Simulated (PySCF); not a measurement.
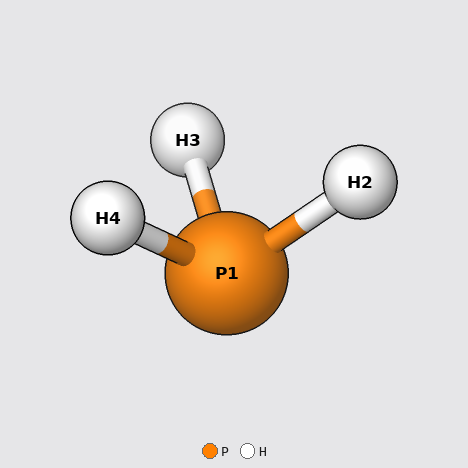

The computed structure is the end point of a PBE0-D3(BJ)/def2-SVP optimisation. No frequency run is at hand to confirm it as a minimum. Method: B3LYP/pcJ-1 indirect spin-spin coupling, non-relativistic, gas phase (PySCF 2.14.0). Isotopes: 1H, 31P.

Give the spin–spin coupling constants of these pairs, with the number of bonds between them: P1/H3, P1/H2, P1/H4, H2/H4, H2/H3, H3/H4.

| pair | bonds apart | J (Hz) |
| --- | --- | --- |
| P1, H3 | 1 | 163.9 |
| P1, H2 | 1 | 163.9 |
| P1, H4 | 1 | 163.9 |
| H2, H4 | 2 | −12.7 |
| H2, H3 | 2 | −12.7 |
| H3, H4 | 2 | −12.7 |

Time and hardware: the B3LYP/pcJ-1 indirect spin-spin coupling run behind this (4 atoms in its input) took 1.1 s of wall time on one thread of Arm Neoverse V2, with a peak memory of 0.28 GiB. The host was shared with other jobs.
